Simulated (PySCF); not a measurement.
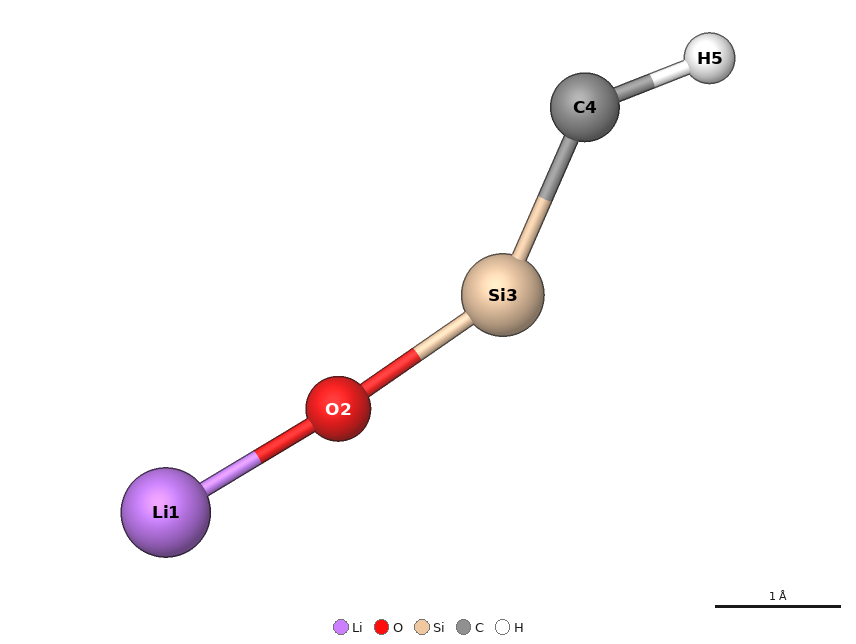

Orthographic view with a scale bar. The computed structure is the end point of a PBE-D4/def2-SVP optimisation. No frequency run is at hand to confirm it as a minimum.

Reconstruct the coordinates (Å) as seen: x to the right, y up, z towards the viewer, origin at the mean of the atomic positions.

```xyz
5
CHLiOSi
Li  -2.37  -1.90   0.22
O   -0.98  -1.07  -0.02
Si   0.34  -0.15  -0.19
C    1.00   1.36   0.11
H    2.01   1.76  -0.13
```

The calculation behind this (5 atoms in its input) needed 29 s on 2 threads of AMD EPYC 7B13. The host was shared with other jobs, which can slow a run.
